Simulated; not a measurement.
# TiC/MoS₂/TaN, plane by plane

A film of MoS₂ between TiC and TaN, with empty space beyond the electrodes. The atoms were relaxed with PBE with D3(BJ) dispersion.

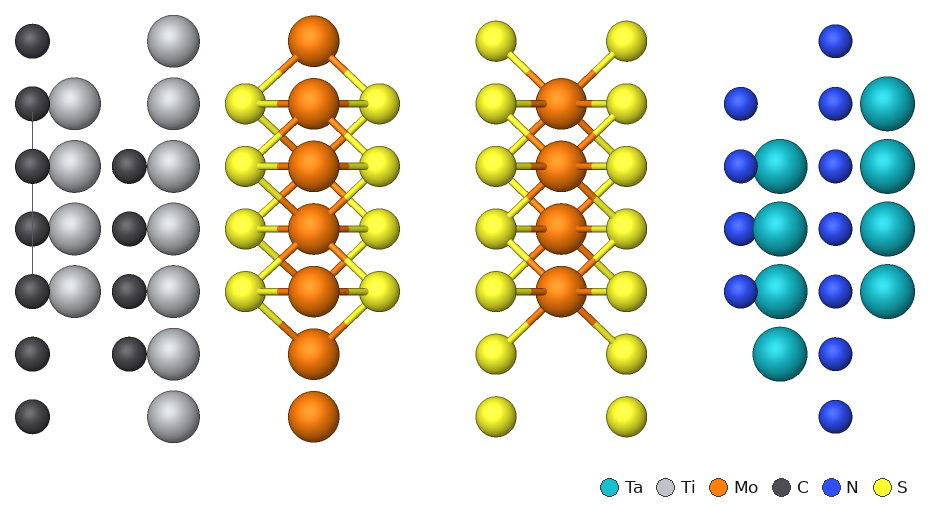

Left to right the picture shows four planes of TiC, six planes that each hold Mo or S, and four planes of TaN. From its first to its last plane the MoS₂ film measures 9.32 Å. Next to it the electrodes' nearest planes stand 1.76 Å away on the left and 2.79 Å on the right. To share one net in the plane, the materials are stretched (+) or compressed (−) along the interface: MoS₂ by −3.4 % and TaN by −2.0 %.

```
plane  atoms  distance to the next (Å)
    1    1 C                      1.03
    2   1 Ti                      1.34
    3    1 C                      1.08
    4   1 Ti                      1.76
    5    1 S                      1.67
    6   1 Mo                      1.61
    7    1 S                      2.85
    8    1 S                      1.59
    9   1 Mo                      1.60
   10    1 S                      2.79
   11    1 N                      0.96
   12   1 Ta                      1.36
   13    1 N                      1.27
   14   1 Ta
```

Run time: 67 s on 4 threads of Intel Xeon Platinum 8259CL at 2.50GHz (Skylake/Cascade Lake), shared host (relaxation of atoms, PBE+D3(BJ), TaTiMoCS2N, 14 atoms, k-mesh 8×8×1, cutoff 420 eV).
